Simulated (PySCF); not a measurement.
Consider C$_{3}$H$_{6}$CuNO (Cu(CNMe)(OMe)).

```xyz
12

Cu    0.1603   -0.3364   -0.8359
C     0.1125   -0.4505    0.9617
N     0.0803   -0.5028    2.1279
C     0.0374   -0.5699    3.5303
H    -0.0297   -1.6188    3.8541
H    -0.8399   -0.0237    3.9065
H     0.9469   -0.1225    3.9579
O     0.2276   -0.2832   -2.6101
C    -0.0751    0.7212   -3.4899
H    -1.0888    1.1668   -3.3526
H    -0.0515    0.3556   -4.5405
H     0.6356    1.5812   -3.4584
```

Geometry: PBE0-D3(BJ)/def2-SVP.

Computed with wB97X-D/def2-SVPD, SCF density, gas phase in PySCF.

> What can the converged electron density and electron localisation function tell about the bonding?

C–N (1.17 Å): ρ is about 3.3 e/Å³ halfway; the ELF peaks at about 0.85 between the atoms (a multiple bond).
C–O (1.37 Å): ρ at the midpoint is about 2.2 e/Å³, with its minimum of 1.9 e/Å³ about 0.5 Å from C; the ELF peaks at about 0.90 between the atoms; a shared but strongly polarised pair.
Cu–O (1.78 Å): the density is about 0.86 e/Å³ at the midpoint; the ELF peaks at about 0.85 in the valence shell of O, 0.6 Å from its nucleus, and is about 0.15 at the midpoint.
C–Cu (1.80 Å): ρ is about 0.91 e/Å³ halfway; the ELF peaks at about 0.95 in the valence shell of C, 0.6 Å from its nucleus, and is about 0.20 at the midpoint.

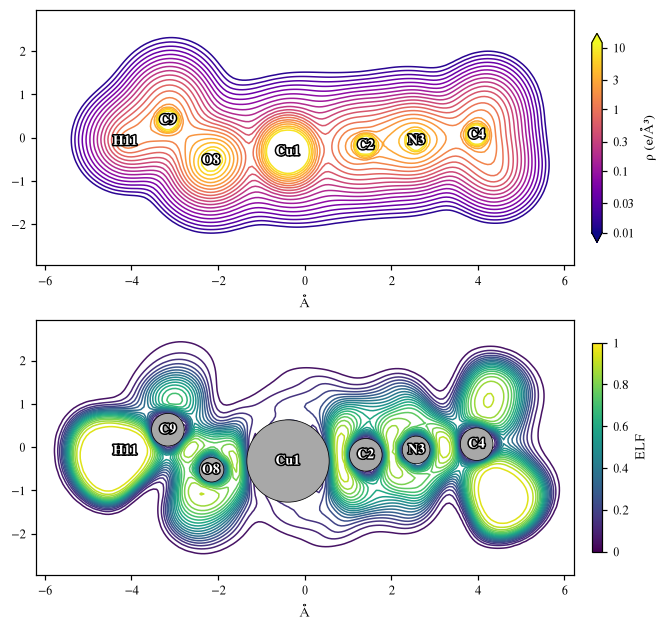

Computed electron density and electron localisation function on the plane of atoms Cu1, O8 and C9, in this order. Grey discs cover the atomic cores in the ELF map. 

The TDDFT wB97X-D/def2-SVPD run behind this (12 atoms in its input) took 96 s of wall time on one thread of AMD EPYC, with a peak memory of 0.91 GiB. The host was shared with other jobs, which can slow a run.
